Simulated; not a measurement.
Run report: AlH₂Cl₂, molecular dynamics (part 1 of 5)

AlH₂Cl₂, multiplicity 2, computed with UKS B3LYP-D4/def2-SVP.

It belongs to a series of runs on one base structure; here: dynamics from the highest image of the converged band. Figures and captions count atoms from 1; the log counts them from 0 in places.

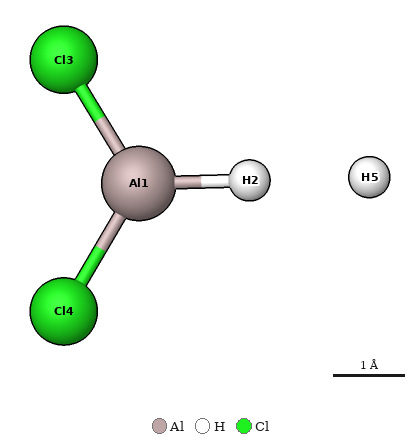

**Figure 1.** The starting structure (ball-and-stick view, seen at a tilt; atoms are numbered from 1 in the order of the input). Sticks mark near contacts.

Input:
```yaml
crystal:
  periodic: [false, false, false]
  atoms:
    - { symbol: Al, position_ang: [0.0, 0.0, -0.07692] }
    - { symbol: H, position_ang: [0.0, 0.0, 1.507265] }
    - { symbol: Cl, position_ang: [1.802372, 0.0, -1.150769] }
    - { symbol: Cl, position_ang: [-1.802372, 0.0, -1.150769] }
    - { symbol: H, position_ang: [0.0, 0.0, 3.221192] }
magnetization:
  spin_polarized: true
  initial_magnetization: 1
basis:
  gaussian: { orbitals: def2-SVP }
hamiltonian:
  xc: b3lyp
  dispersion: d4
md:
  timestep: 0.5
  n_steps: 200
  ensemble: nve
  temperature: 100.0
  initial_velocities: maxwell_boltzmann
  seed: 2938
```

Command:
```bash
dft run input.yaml --threads 1 --pin off --max-ram 2048MiB --backend cpu --events-out ev --progress --plain --runs-dir out
```

The program's output:
```
Engine: dft, aarch64-unknown-linux-gnu
Functional definition: B3LYP
  parameter a0 = 0.2
  parameter ax = 0.72
  parameter ac = 0.81
  exchange = (1 - a0 - ax)*slater_x + ax*b88_x + a0*exact_x
  correlation = (1 - ac)*vwn_rpa_c + ac*lyp_c
620 factors; integrals over basis functions are off by at most 6.0e-4 eV
mean field evaluation 1: about -31666.2497 eV, gradient 1.2e1 eV
mean field evaluation 2: about -31666.3082 eV, gradient 1.3e1 eV
mean field evaluation 4: about -31667.1444 eV, gradient 3.8e-1 eV
mean field evaluation 8: about -31667.1526 eV, gradient 2.7e-2 eV
mean field evaluation 16: about -31667.1526 eV, gradient 7.8e-5 eV
mean field -31667.15259508 eV, -1163.7463931021 hartree, gradient 7.8e-5 eV, S^2 0.751980; 0 other end points of the search recorded, 0 dependent functions left out
the calculation of the forces begins
reference -31667.15284817 eV, -1163.7464024029 hartree; 25, 24 occupied and 39, 40 virtual orbitals, 620 factors
md step     0: t =     0.00 fs  T =   100.0 K  F+E_penalty+E_count = -31667.32162574 eV  E_kin = 0.038778 eV  conserved = -31667.28284774 eV  (28 SCF iters)
these checks for a lower state are left out or cut short: starts, cluster_reference, orbital_swaps, neighbouring_geometries, increment
620 factors; integrals over basis functions are off by at most 5.9e-4 eV
mean field -31667.15245899 eV, -1163.7463881011 hartree, gradient 1.1e-5 eV, S^2 0.751913; 0 other end points of the search recorded, 0 dependent functions left out
the calculation of the forces begins
reference -31667.15271210 eV, -1163.7463974026 hartree; 25, 24 occupied and 39, 40 virtual orbitals, 620 factors
md step     1: t =     0.50 fs  T =    99.7 K  F+E_penalty+E_count = -31667.32149722 eV  E_kin = 0.038650 eV  conserved = -31667.28284747 eV  (24 SCF iters)
[... from here on the SCF iterations and repeated set-up lines of each step are left out, up to the last step ...]
md step     2: t =     1.00 fs  T =    98.8 K  F+E_penalty+E_count = -31667.32117093 eV  E_kin = 0.038324 eV  conserved = -31667.28284667 eV  (24 SCF iters)
md step     3: t =     1.50 fs  T =    97.5 K  F+E_penalty+E_count = -31667.32066003 eV  E_kin = 0.037815 eV  conserved = -31667.28284536 eV  (24 SCF iters)
md step     4: t =     2.00 fs  T =    95.8 K  F+E_penalty+E_count = -31667.31998552 eV  E_kin = 0.037142 eV  conserved = -31667.28284367 eV  (23 SCF iters)
md step     5: t =     2.50 fs  T =    93.7 K  F+E_penalty+E_count = -31667.31917427 eV  E_kin = 0.036332 eV  conserved = -31667.28284177 eV  (24 SCF iters)
md step     6: t =     3.00 fs  T =    91.3 K  F+E_penalty+E_count = -31667.31825657 eV  E_kin = 0.035417 eV  conserved = -31667.28284001 eV  (24 SCF iters)
md step     7: t =     3.50 fs  T =    88.8 K  F+E_penalty+E_count = -31667.31726237 eV  E_kin = 0.034424 eV  conserved = -31667.28283819 eV  (25 SCF iters)
md step     8: t =     4.00 fs  T =    86.1 K  F+E_penalty+E_count = -31667.31621943 eV  E_kin = 0.033383 eV  conserved = -31667.28283689 eV  (22 SCF iters)
md step     9: t =     4.50 fs  T =    83.3 K  F+E_penalty+E_count = -31667.31514968 eV  E_kin = 0.032314 eV  conserved = -31667.28283608 eV  (22 SCF iters)
md step    10: t =     5.00 fs  T =    80.5 K  F+E_penalty+E_count = -31667.31406794 eV  E_kin = 0.031232 eV  conserved = -31667.28283576 eV  (22 SCF iters)
md step    11: t =     5.50 fs  T =    77.7 K  F+E_penalty+E_count = -31667.31298115 eV  E_kin = 0.030145 eV  conserved = -31667.28283589 eV  (22 SCF iters)
md step    12: t =     6.00 fs  T =    74.9 K  F+E_penalty+E_count = -31667.31188893 eV  E_kin = 0.029053 eV  conserved = -31667.28283636 eV  (22 SCF iters)
md step    13: t =     6.50 fs  T =    72.1 K  F+E_penalty+E_count = -31667.31078525 eV  E_kin = 0.027948 eV  conserved = -31667.28283702 eV  (22 SCF iters)
md step    14: t =     7.00 fs  T =    69.2 K  F+E_penalty+E_count = -31667.30966107 eV  E_kin = 0.026823 eV  conserved = -31667.28283776 eV  (21 SCF iters)
md step    15: t =     7.50 fs  T =    66.2 K  F+E_penalty+E_count = -31667.30850688 eV  E_kin = 0.025669 eV  conserved = -31667.28283824 eV  (22 SCF iters)
md step    16: t =     8.00 fs  T =    63.1 K  F+E_penalty+E_count = -31667.30731625 eV  E_kin = 0.024478 eV  conserved = -31667.28283837 eV  (22 SCF iters)
md step    17: t =     8.50 fs  T =    60.0 K  F+E_penalty+E_count = -31667.30608804 eV  E_kin = 0.023250 eV  conserved = -31667.28283804 eV  (22 SCF iters)
md step    18: t =     9.00 fs  T =    56.7 K  F+E_penalty+E_count = -31667.30482820 eV  E_kin = 0.021991 eV  conserved = -31667.28283721 eV  (22 SCF iters)
md step    19: t =     9.50 fs  T =    53.4 K  F+E_penalty+E_count = -31667.30355054 eV  E_kin = 0.020715 eV  conserved = -31667.28283585 eV  (22 SCF iters)
md step    20: t =    10.00 fs  T =    50.1 K  F+E_penalty+E_count = -31667.30227656 eV  E_kin = 0.019442 eV  conserved = -31667.28283412 eV  (22 SCF iters)
md step    21: t =    10.50 fs  T =    46.9 K  F+E_penalty+E_count = -31667.30103393 eV  E_kin = 0.018202 eV  conserved = -31667.28283214 eV  (22 SCF iters)
md step    22: t =    11.00 fs  T =    43.9 K  F+E_penalty+E_count = -31667.29985450 eV  E_kin = 0.017024 eV  conserved = -31667.28283007 eV  (22 SCF iters)
md step    23: t =    11.50 fs  T =    41.1 K  F+E_penalty+E_count = -31667.29877153 eV  E_kin = 0.015944 eV  conserved = -31667.28282801 eV  (21 SCF iters)
md step    24: t =    12.00 fs  T =    38.7 K  F+E_penalty+E_count = -31667.29781710 eV  E_kin = 0.014991 eV  conserved = -31667.28282629 eV  (28 SCF iters)
md step    25: t =    12.50 fs  T =    36.6 K  F+E_penalty+E_count = -31667.29701884 eV  E_kin = 0.014194 eV  conserved = -31667.28282498 eV  (22 SCF iters)
md step    26: t =    13.00 fs  T =    35.0 K  F+E_penalty+E_count = -31667.29639782 eV  E_kin = 0.013574 eV  conserved = -31667.28282422 eV  (22 SCF iters)
md step    27: t =    13.50 fs  T =    33.9 K  F+E_penalty+E_count = -31667.29596658 eV  E_kin = 0.013143 eV  conserved = -31667.28282405 eV  (22 SCF iters)
md step    28: t =    14.00 fs  T =    33.3 K  F+E_penalty+E_count = -31667.29572819 eV  E_kin = 0.012904 eV  conserved = -31667.28282449 eV  (22 SCF iters)
md step    29: t =    14.50 fs  T =    33.1 K  F+E_penalty+E_count = -31667.29567614 eV  E_kin = 0.012851 eV  conserved = -31667.28282549 eV  (22 SCF iters)
md step    30: t =    15.00 fs  T =    33.4 K  F+E_penalty+E_count = -31667.29579519 eV  E_kin = 0.012968 eV  conserved = -31667.28282694 eV  (21 SCF iters)
md step    31: t =    15.50 fs  T =    34.1 K  F+E_penalty+E_count = -31667.29606311 eV  E_kin = 0.013234 eV  conserved = -31667.28282868 eV  (21 SCF iters)
md step    32: t =    16.00 fs  T =    35.1 K  F+E_penalty+E_count = -31667.29645324 eV  E_kin = 0.013623 eV  conserved = -31667.28283054 eV  (21 SCF iters)
md step    33: t =    16.50 fs  T =    36.4 K  F+E_penalty+E_count = -31667.29693738 eV  E_kin = 0.014105 eV  conserved = -31667.28283229 eV  (22 SCF iters)
md step    34: t =    17.00 fs  T =    37.8 K  F+E_penalty+E_count = -31667.29748907 eV  E_kin = 0.014655 eV  conserved = -31667.28283375 eV  (21 SCF iters)
md step    35: t =    17.50 fs  T =    39.3 K  F+E_penalty+E_count = -31667.29808654 eV  E_kin = 0.015252 eV  conserved = -31667.28283478 eV  (22 SCF iters)
md step    36: t =    18.00 fs  T =    41.0 K  F+E_penalty+E_count = -31667.29871495 eV  E_kin = 0.015880 eV  conserved = -31667.28283518 eV  (22 SCF iters)
md step    37: t =    18.50 fs  T =    42.6 K  F+E_penalty+E_count = -31667.29936825 eV  E_kin = 0.016533 eV  conserved = -31667.28283511 eV  (22 SCF iters)
md step    38: t =    19.00 fs  T =    44.4 K  F+E_penalty+E_count = -31667.30004887 eV  E_kin = 0.017214 eV  conserved = -31667.28283455 eV  (21 SCF iters)
md step    39: t =    19.50 fs  T =    46.2 K  F+E_penalty+E_count = -31667.30076689 eV  E_kin = 0.017933 eV  conserved = -31667.28283364 eV  (22 SCF iters)
md step    40: t =    20.00 fs  T =    48.2 K  F+E_penalty+E_count = -31667.30153758 eV  E_kin = 0.018705 eV  conserved = -31667.28283261 eV  (21 SCF iters)
md step    41: t =    20.50 fs  T =    50.4 K  F+E_penalty+E_count = -31667.30237826 eV  E_kin = 0.019546 eV  conserved = -31667.28283190 eV  (22 SCF iters)
md step    42: t =    21.00 fs  T =    52.8 K  F+E_penalty+E_count = -31667.30330360 eV  E_kin = 0.020472 eV  conserved = -31667.28283134 eV  (22 SCF iters)
md step    43: t =    21.50 fs  T =    55.4 K  F+E_penalty+E_count = -31667.30432309 eV  E_kin = 0.021492 eV  conserved = -31667.28283134 eV  (21 SCF iters)
md step    44: t =    22.00 fs  T =    58.3 K  F+E_penalty+E_count = -31667.30543720 eV  E_kin = 0.022605 eV  conserved = -31667.28283201 eV  (22 SCF iters)
md step    45: t =    22.50 fs  T =    61.4 K  F+E_penalty+E_count = -31667.30663576 eV  E_kin = 0.023802 eV  conserved = -31667.28283336 eV  (21 SCF iters)
md step    46: t =    23.00 fs  T =    64.6 K  F+E_penalty+E_count = -31667.30789778 eV  E_kin = 0.025062 eV  conserved = -31667.28283531 eV  (22 SCF iters)
md step    47: t =    23.50 fs  T =    68.0 K  F+E_penalty+E_count = -31667.30919294 eV  E_kin = 0.026355 eV  conserved = -31667.28283766 eV  (22 SCF iters)
md step    48: t =    24.00 fs  T =    71.3 K  F+E_penalty+E_count = -31667.31048431 eV  E_kin = 0.027644 eV  conserved = -31667.28284003 eV  (22 SCF iters)
md step    49: t =    24.50 fs  T =    74.5 K  F+E_penalty+E_count = -31667.31173278 eV  E_kin = 0.028890 eV  conserved = -31667.28284229 eV  (22 SCF iters)
md step    50: t =    25.00 fs  T =    77.5 K  F+E_penalty+E_count = -31667.31290105 eV  E_kin = 0.030057 eV  conserved = -31667.28284433 eV  (28 SCF iters)
md step    51: t =    25.50 fs  T =    80.2 K  F+E_penalty+E_count = -31667.31395747 eV  E_kin = 0.031112 eV  conserved = -31667.28284579 eV  (22 SCF iters)
md step    52: t =    26.00 fs  T =    82.6 K  F+E_penalty+E_count = -31667.31487974 eV  E_kin = 0.032033 eV  conserved = -31667.28284654 eV  (22 SCF iters)
md step    53: t =    26.50 fs  T =    84.6 K  F+E_penalty+E_count = -31667.31565690 eV  E_kin = 0.032810 eV  conserved = -31667.28284664 eV  (22 SCF iters)
md step    54: t =    27.00 fs  T =    86.2 K  F+E_penalty+E_count = -31667.31628961 eV  E_kin = 0.033444 eV  conserved = -31667.28284602 eV  (22 SCF iters)
md step    55: t =    27.50 fs  T =    87.5 K  F+E_penalty+E_count = -31667.31678950 eV  E_kin = 0.033945 eV  conserved = -31667.28284479 eV  (22 SCF iters)
md step    56: t =    28.00 fs  T =    88.5 K  F+E_penalty+E_count = -31667.31717710 eV  E_kin = 0.034334 eV  conserved = -31667.28284321 eV  (22 SCF iters)
md step    57: t =    28.50 fs  T =    89.3 K  F+E_penalty+E_count = -31667.31747851 eV  E_kin = 0.034637 eV  conserved = -31667.28284150 eV  (21 SCF iters)
md step    58: t =    29.00 fs  T =    90.0 K  F+E_penalty+E_count = -31667.31772188 eV  E_kin = 0.034882 eV  conserved = -31667.28283988 eV  (22 SCF iters)
md step    59: t =    29.50 fs  T =    90.5 K  F+E_penalty+E_count = -31667.31793369 eV  E_kin = 0.035095 eV  conserved = -31667.28283858 eV  (22 SCF iters)
md step    60: t =    30.00 fs  T =    91.0 K  F+E_penalty+E_count = -31667.31813545 eV  E_kin = 0.035298 eV  conserved = -31667.28283775 eV  (22 SCF iters)
md step    61: t =    30.50 fs  T =    91.6 K  F+E_penalty+E_count = -31667.31834102 eV  E_kin = 0.035504 eV  conserved = -31667.28283752 eV  (21 SCF iters)
md step    62: t =    31.00 fs  T =    92.1 K  F+E_penalty+E_count = -31667.31855498 eV  E_kin = 0.035717 eV  conserved = -31667.28283789 eV  (22 SCF iters)
md step    63: t =    31.50 fs  T =    92.7 K  F+E_penalty+E_count = -31667.31877211 eV  E_kin = 0.035933 eV  conserved = -31667.28283884 eV  (22 SCF iters)
md step    64: t =    32.00 fs  T =    93.2 K  F+E_penalty+E_count = -31667.31897828 eV  E_kin = 0.036138 eV  conserved = -31667.28284040 eV  (22 SCF iters)
md step    65: t =    32.50 fs  T =    93.6 K  F+E_penalty+E_count = -31667.31915173 eV  E_kin = 0.036310 eV  conserved = -31667.28284208 eV  (21 SCF iters)
md step    66: t =    33.00 fs  T =    93.9 K  F+E_penalty+E_count = -31667.31926684 eV  E_kin = 0.036423 eV  conserved = -31667.28284383 eV  (21 SCF iters)
md step    67: t =    33.50 fs  T =    94.0 K  F+E_penalty+E_count = -31667.31929708 eV  E_kin = 0.036452 eV  conserved = -31667.28284539 eV  (21 SCF iters)
md step    68: t =    34.00 fs  T =    93.8 K  F+E_penalty+E_count = -31667.31921900 eV  E_kin = 0.036373 eV  conserved = -31667.28284647 eV  (24 SCF iters)
md step    69: t =    34.50 fs  T =    93.3 K  F+E_penalty+E_count = -31667.31901585 eV  E_kin = 0.036169 eV  conserved = -31667.28284683 eV  (23 SCF iters)
md step    70: t =    35.00 fs  T =    92.4 K  F+E_penalty+E_count = -31667.31868080 eV  E_kin = 0.035834 eV  conserved = -31667.28284651 eV  (24 SCF iters)
md step    71: t =    35.50 fs  T =    91.2 K  F+E_penalty+E_count = -31667.31821841 eV  E_kin = 0.035373 eV  conserved = -31667.28284545 eV  (24 SCF iters)
md step    72: t =    36.00 fs  T =    89.7 K  F+E_penalty+E_count = -31667.31764518 eV  E_kin = 0.034801 eV  conserved = -31667.28284378 eV  (22 SCF iters)
md step    73: t =    36.50 fs  T =    88.1 K  F+E_penalty+E_count = -31667.31698837 eV  E_kin = 0.034146 eV  conserved = -31667.28284188 eV  (22 SCF iters)
md step    74: t =    37.00 fs  T =    86.2 K  F+E_penalty+E_count = -31667.31628225 eV  E_kin = 0.033443 eV  conserved = -31667.28283954 eV  (22 SCF iters)
md step    75: t =    37.50 fs  T =    84.4 K  F+E_penalty+E_count = -31667.31556521 eV  E_kin = 0.032728 eV  conserved = -31667.28283735 eV  (22 SCF iters)
md step    76: t =    38.00 fs  T =    82.6 K  F+E_penalty+E_count = -31667.31487374 eV  E_kin = 0.032038 eV  conserved = -31667.28283548 eV  (28 SCF iters)
md step    77: t =    38.50 fs  T =    81.0 K  F+E_penalty+E_count = -31667.31423826 eV  E_kin = 0.031404 eV  conserved = -31667.28283426 eV  (22 SCF iters)
md step    78: t =    39.00 fs  T =    79.5 K  F+E_penalty+E_count = -31667.31367880 eV  E_kin = 0.030845 eV  conserved = -31667.28283384 eV  (22 SCF iters)
md step    79: t =    39.50 fs  T =    78.3 K  F+E_penalty+E_count = -31667.31320257 eV  E_kin = 0.030368 eV  conserved = -31667.28283427 eV  (22 SCF iters)
md step    80: t =    40.00 fs  T =    77.3 K  F+E_penalty+E_count = -31667.31280338 eV  E_kin = 0.029968 eV  conserved = -31667.28283545 eV  (21 SCF iters)
md step    81: t =    40.50 fs  T =    76.4 K  F+E_penalty+E_count = -31667.31246308 eV  E_kin = 0.029626 eV  conserved = -31667.28283719 eV  (22 SCF iters)
md step    82: t =    41.00 fs  T =    75.6 K  F+E_penalty+E_count = -31667.31215482 eV  E_kin = 0.029316 eV  conserved = -31667.28283918 eV  (22 SCF iters)
md step    83: t =    41.50 fs  T =    74.8 K  F+E_penalty+E_count = -31667.31184742 eV  E_kin = 0.029006 eV  conserved = -31667.28284098 eV  (22 SCF iters)
md step    84: t =    42.00 fs  T =    73.9 K  F+E_penalty+E_count = -31667.31151073 eV  E_kin = 0.028668 eV  conserved = -31667.28284238 eV  (22 SCF iters)
md step    85: t =    42.50 fs  T =    72.9 K  F+E_penalty+E_count = -31667.31112031 eV  E_kin = 0.028277 eV  conserved = -31667.28284341 eV  (22 SCF iters)
md step    86: t =    43.00 fs  T =    71.7 K  F+E_penalty+E_count = -31667.31066055 eV  E_kin = 0.027817 eV  conserved = -31667.28284368 eV  (22 SCF iters)
md step    87: t =    43.50 fs  T =    70.4 K  F+E_penalty+E_count = -31667.31012771 eV  E_kin = 0.027285 eV  conserved = -31667.28284318 eV  (22 SCF iters)
md step    88: t =    44.00 fs  T =    68.8 K  F+E_penalty+E_count = -31667.30953028 eV  E_kin = 0.026688 eV  conserved = -31667.28284206 eV  (22 SCF iters)
md step    89: t =    44.50 fs  T =    67.2 K  F+E_penalty+E_count = -31667.30888761 eV  E_kin = 0.026047 eV  conserved = -31667.28284033 eV  (22 SCF iters)
md step    90: t =    45.00 fs  T =    65.5 K  F+E_penalty+E_count = -31667.30822772 eV  E_kin = 0.025389 eV  conserved = -31667.28283830 eV  (22 SCF iters)
md step    91: t =    45.50 fs  T =    63.8 K  F+E_penalty+E_count = -31667.30758341 eV  E_kin = 0.024747 eV  conserved = -31667.28283622 eV  (22 SCF iters)
md step    92: t =    46.00 fs  T =    62.3 K  F+E_penalty+E_count = -31667.30698821 eV  E_kin = 0.024154 eV  conserved = -31667.28283435 eV  (22 SCF iters)
md step    93: t =    46.50 fs  T =    61.0 K  F+E_penalty+E_count = -31667.30647218 eV  E_kin = 0.023639 eV  conserved = -31667.28283293 eV  (21 SCF iters)
md step    94: t =    47.00 fs  T =    59.9 K  F+E_penalty+E_count = -31667.30605834 eV  E_kin = 0.023226 eV  conserved = -31667.28283212 eV  (21 SCF iters)
md step    95: t =    47.50 fs  T =    59.1 K  F+E_penalty+E_count = -31667.30575994 eV  E_kin = 0.022928 eV  conserved = -31667.28283202 eV  (22 SCF iters)
md step    96: t =    48.00 fs  T =    58.7 K  F+E_penalty+E_count = -31667.30557892 eV  E_kin = 0.022746 eV  conserved = -31667.28283263 eV  (22 SCF iters)
md step    97: t =    48.50 fs  T =    58.5 K  F+E_penalty+E_count = -31667.30550580 eV  E_kin = 0.022672 eV  conserved = -31667.28283388 eV  (22 SCF iters)
md step    98: t =    49.00 fs  T =    58.5 K  F+E_penalty+E_count = -31667.30552093 eV  E_kin = 0.022685 eV  conserved = -31667.28283562 eV  (22 SCF iters)
md step    99: t =    49.50 fs  T =    58.7 K  F+E_penalty+E_count = -31667.30559704 eV  E_kin = 0.022759 eV  conserved = -31667.28283761 eV  (22 SCF iters)
md step   100: t =    50.00 fs  T =    59.0 K  F+E_penalty+E_count = -31667.30570277 eV  E_kin = 0.022863 eV  conserved = -31667.28283959 eV  (22 SCF iters)
md step   101: t =    50.50 fs  T =    59.2 K  F+E_penalty+E_count = -31667.30580688 eV  E_kin = 0.022966 eV  conserved = -31667.28284131 eV  (22 SCF iters)
md step   102: t =    51.00 fs  T =    59.4 K  F+E_penalty+E_count = -31667.30588243 eV  E_kin = 0.023040 eV  conserved = -31667.28284243 eV  (28 SCF iters)
md step   103: t =    51.50 fs  T =    59.5 K  F+E_penalty+E_count = -31667.30591103 eV  E_kin = 0.023068 eV  conserved = -31667.28284293 eV  (22 SCF iters)
md step   104: t =    52.00 fs  T =    59.4 K  F+E_penalty+E_count = -31667.30588527 eV  E_kin = 0.023043 eV  conserved = -31667.28284264 eV  (22 SCF iters)
md step   105: t =    52.50 fs  T =    59.2 K  F+E_penalty+E_count = -31667.30581044 eV  E_kin = 0.022969 eV  conserved = -31667.28284155 eV  (22 SCF iters)
md step   106: t =    53.00 fs  T =    59.0 K  F+E_penalty+E_count = -31667.30570442 eV  E_kin = 0.022864 eV  conserved = -31667.28284003 eV  (22 SCF iters)
md step   107: t =    53.50 fs  T =    58.7 K  F+E_penalty+E_count = -31667.30559466 eV  E_kin = 0.022757 eV  conserved = -31667.28283789 eV  (22 SCF iters)
md step   108: t =    54.00 fs  T =    58.5 K  F+E_penalty+E_count = -31667.30551571 eV  E_kin = 0.022680 eV  conserved = -31667.28283564 eV  (22 SCF iters)
md step   109: t =    54.50 fs  T =    58.5 K  F+E_penalty+E_count = -31667.30550343 eV  E_kin = 0.022670 eV  conserved = -31667.28283365 eV  (22 SCF iters)
md step   110: t =    55.00 fs  T =    58.7 K  F+E_penalty+E_count = -31667.30558986 eV  E_kin = 0.022758 eV  conserved = -31667.28283218 eV  (22 SCF iters)
md step   111: t =    55.50 fs  T =    59.2 K  F+E_penalty+E_count = -31667.30579846 eV  E_kin = 0.022967 eV  conserved = -31667.28283149 eV  (21 SCF iters)
md step   112: t =    56.00 fs  T =    60.1 K  F+E_penalty+E_count = -31667.30614035 eV  E_kin = 0.023309 eV  conserved = -31667.28283168 eV  (21 SCF iters)
md step   113: t =    56.50 fs  T =    61.3 K  F+E_penalty+E_count = -31667.30661253 eV  E_kin = 0.023780 eV  conserved = -31667.28283273 eV  (20 SCF iters)
md step   114: t =    57.00 fs  T =    62.8 K  F+E_penalty+E_count = -31667.30719837 eV  E_kin = 0.024364 eV  conserved = -31667.28283451 eV  (20 SCF iters)
md step   115: t =    57.50 fs  T =    64.6 K  F+E_penalty+E_count = -31667.30786988 eV  E_kin = 0.025033 eV  conserved = -31667.28283674 eV  (20 SCF iters)
md step   116: t =    58.00 fs  T =    66.4 K  F+E_penalty+E_count = -31667.30859195 eV  E_kin = 0.025753 eV  conserved = -31667.28283911 eV  (21 SCF iters)
```

The B3LYP-D4/def2-SVP dynamics run behind this (5 atoms in its input) took 9.8 min on one thread of Arm Neoverse V1, with a peak memory of 0.15 GiB. The host was shared with other jobs. The program was a development build.
